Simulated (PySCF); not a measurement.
## Two runs on C₂H₁₀Ge₂Se

System: C₂H₁₀Ge₂Se.
Method of the first run: GIAO PBE0/STO-3G NMR shielding, non-relativistic, gas phase (PySCF 2.14.0).

The geometry comes from this level: PBE0-D3(BJ)/def2-SVP. Text and figures count atoms from 1; the logs count them from 0 in places.

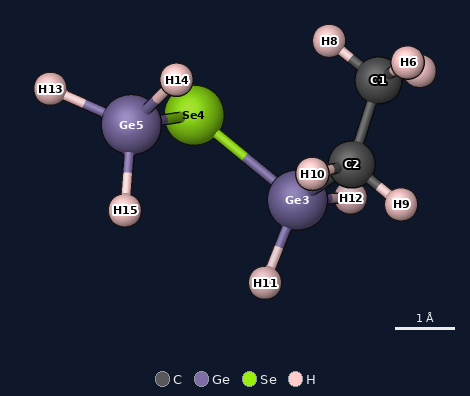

Fig. 1: The structure (ball-and-stick view, seen at a tilt; atoms are numbered from 1 in the order of the input). Sticks mark near contacts.

**The input, the first run**
```
{"job": {"kind": "nmr", "xc": "PBE0", "basis": "STO-3G", "pop": true}, "charge": 0, "multiplicity": 1}
C     -1.671061    -1.356810     0.527752
C     -1.504426     0.098027     0.115931
Ge    -0.679270     0.333603    -1.645525
Se     1.361185    -0.858453    -1.782635
Ge     2.353186     0.161987     0.091601
H     -2.118921    -1.442150     1.530388
H     -2.321001    -1.905130    -0.172270
H     -0.701911    -1.879542     0.546585
H     -2.474710     0.622225     0.078455
H     -0.885534     0.648632     0.843720
H     -0.413681     1.826147    -1.931503
H     -1.545667    -0.275808    -2.765063
H      3.844952    -0.203547     0.049802
H      1.722817    -0.361132     1.396962
H      2.167234     1.689588     0.017301
```

The first line tells a small driver script what to run in PySCF; the rest is the geometry in Å.

Hardware: 1 CPU thread, shared host.

**Output (the first run)**
```
coarse grid: 57248 points
cycle   1  E = -6561.3593519156  dE = -7.807e+00  |g| = 7.499e-01  |ddm| = 4.373e+00
cycle   2  E = -6561.5511973165  dE = -1.918e-01  |g| = 4.155e-01  |ddm| = 2.579e+00
cycle   3  E = -6561.6337782235  dE = -8.258e-02  |g| = 2.796e-02  |ddm| = 9.773e-01
cycle   4  E = -6561.6340631245  dE = -2.849e-04  |g| = 1.450e-02  |ddm| = 7.415e-02
cycle   5  E = -6561.6341298261  dE = -6.670e-05  |g| = 2.669e-03  |ddm| = 2.375e-02
cycle   6  E = -6561.6341324609  dE = -2.635e-06  |g| = 4.440e-04  |ddm| = 5.119e-03
final grid: 115288 points
cycle   7  E = -6561.6340942689  dE = -7.499e-08  |g| = 3.358e-04  |ddm| = 1.589e-03
cycle   8  E = -6561.6340942814  dE = -1.252e-08  |g| = 2.944e-04  |ddm| = 9.944e-04
cycle   9  E = -6561.6340943104  dE = -2.902e-08  |g| = 2.155e-05  |ddm| = 4.470e-04
cycle  10  E = -6561.6340943106  dE = -1.673e-10  |g| = 4.830e-06  |ddm| = 4.244e-05
converged SCF energy = -6561.6340943106

GIAO shielding tensors (ppm)
atom      isotropic    diamagn.    paramagn.     s11        s22        s33       span
  0 C      215.603     244.209     -28.607    207.634    210.428    228.747     21.113
  1 C      230.187     246.148     -15.961    219.418    228.535    242.609     23.190
  2 Ge    2104.558    2733.091    -628.532   2008.392   2118.156   2187.127    178.735
  3 Se    3074.859    2977.192      97.667   3028.680   3075.905   3119.991     91.310
  4 Ge    2164.880    2732.652    -567.773   2117.084   2126.266   2251.289    134.204
  5 H       31.772      29.843       1.929     26.227     27.322     41.765     15.538
  6 H       32.003      30.053       1.950     26.357     29.354     40.300     13.943
  7 H       31.866      32.824      -0.958     24.746     33.911     36.941     12.195
  8 H       32.414      31.078       1.336     25.121     29.000     43.121     17.999
  9 H       32.582      34.795      -2.213     26.151     31.306     40.290     14.138
 10 H       30.621      32.488      -1.867     23.921     25.931     42.012     18.091
 11 H       30.359      31.225      -0.866     23.411     25.211     42.455     19.044
 12 H       30.566      30.044       0.522     23.245     25.280     43.174     19.928
 13 H       30.787      33.690      -2.903     23.502     27.870     40.989     17.487
 14 H       30.900      32.802      -1.902     23.849     27.411     41.440     17.591
```

The input of the second run differs as follows (lines with − go, lines with + come):
```diff
-"basis": "STO-3G"
+"basis": "def2-TZVP"
```

How does the second run compare with the first run?

The total energy of the second run is 47264.6 kcal/mol lower, which measures the change of settings and not a stability. The HOMO goes from −3.67 to −6.72 eV. The LUMO goes from 4.56 to −0.22 eV. The dipole moment goes from 2.01 to 1.86 D. Of all shieldings, the largest change is that of Ge3, by −673.1 ppm. The SCF takes 11 iterations against 10. The basis functions go from 74 to 266.

**Output (the second run)**
```
coarse grid: 57248 points
cycle   1  E = -6636.8630631200  dE = -1.929e+00  |g| = 9.750e-01  |ddm| = 2.905e+00
cycle   2  E = -6636.8160259587  dE =  4.704e-02  |g| = 1.153e+00  |ddm| = 1.044e+00
cycle   3  E = -6636.9539754890  dE = -1.379e-01  |g| = 8.823e-02  |ddm| = 6.203e-01
cycle   4  E = -6636.9549309628  dE = -9.555e-04  |g| = 1.833e-02  |ddm| = 6.464e-02
cycle   5  E = -6636.9549877716  dE = -5.681e-05  |g| = 6.317e-03  |ddm| = 2.356e-02
cycle   6  E = -6636.9550007679  dE = -1.300e-05  |g| = 1.350e-03  |ddm| = 8.848e-03
cycle   7  E = -6636.9550012747  dE = -5.068e-07  |g| = 4.389e-04  |ddm| = 1.541e-03
final grid: 115288 points
cycle   8  E = -6636.9550153090  dE = -6.069e-08  |g| = 5.644e-04  |ddm| = 3.395e-03
cycle   9  E = -6636.9550152364  dE =  7.254e-08  |g| = 7.712e-04  |ddm| = 9.924e-04
cycle  10  E = -6636.9550153880  dE = -1.515e-07  |g| = 3.058e-05  |ddm| = 5.630e-04
cycle  11  E = -6636.9550153882  dE = -2.710e-10  |g| = 1.061e-05  |ddm| = 4.367e-05
converged SCF energy = -6636.9550153882

GIAO shielding tensors (ppm)
atom      isotropic    diamagn.    paramagn.     s11        s22        s33       span
  0 C      176.965     244.081     -67.116    168.792    173.845    188.257     19.466
  1 C      176.951     245.535     -68.585    166.826    177.596    186.430     19.604
  2 Ge    1431.473    2760.221   -1328.748   1292.378   1457.952   1544.087    251.709
  3 Se    2424.642    3003.232    -578.590   2289.493   2390.004   2594.429    304.937
  4 Ge    1543.793    2758.147   -1214.354   1444.848   1514.467   1672.064    227.217
  5 H       30.219      28.908       1.311     25.299     26.893     38.466     13.167
  6 H       30.699      29.259       1.440     26.103     28.336     37.658     11.555
  7 H       30.066      30.317      -0.251     23.986     32.475     33.737      9.751
  8 H       30.508      29.743       0.764     24.707     28.349     38.468     13.761
  9 H       30.407      32.145      -1.739     25.825     29.751     35.644      9.819
 10 H       26.348      29.102      -2.754     19.179     21.822     38.041     18.862
 11 H       26.567      28.770      -2.203     19.628     21.584     38.487     18.859
 12 H       26.665      27.559      -0.894     19.412     21.446     39.135     19.723
 13 H       26.672      29.560      -2.889     18.948     23.501     37.566     18.617
 14 H       26.729      28.938      -2.209     19.788     22.672     37.727     17.939
```

**The two runs side by side**

| quantity | the first run | the second run |
| --- | --- | --- |
| outcome | converged | converged |
| total energy (hartree) | −6561.634094 | −6636.955015 |
| HOMO (eV) | −3.67 | −6.72 |
| LUMO (eV) | 4.56 | −0.22 |
| dipole moment (D) | 2.01 | 1.86 |
| shielding of C1 (ppm) | 215.6 | 177.0 |
| shielding of C2 (ppm) | 230.2 | 177.0 |
| shielding of Ge3 (ppm) | 2104.6 | 1431.5 |
| shielding of Se4 (ppm) | 3074.9 | 2424.6 |
| shielding of Ge5 (ppm) | 2164.9 | 1543.8 |
| shielding of H11 (ppm) | 30.6 | 26.3 |
| shielding of H15 (ppm) | 30.9 | 26.7 |
| SCF iterations | 10 | 11 |
| basis functions | 74 | 266 |
| wall time (shared host) | 8.9 s | 62 s |

For both runs: Spin–orbit coupling is left out, which matters for the heavy atoms.
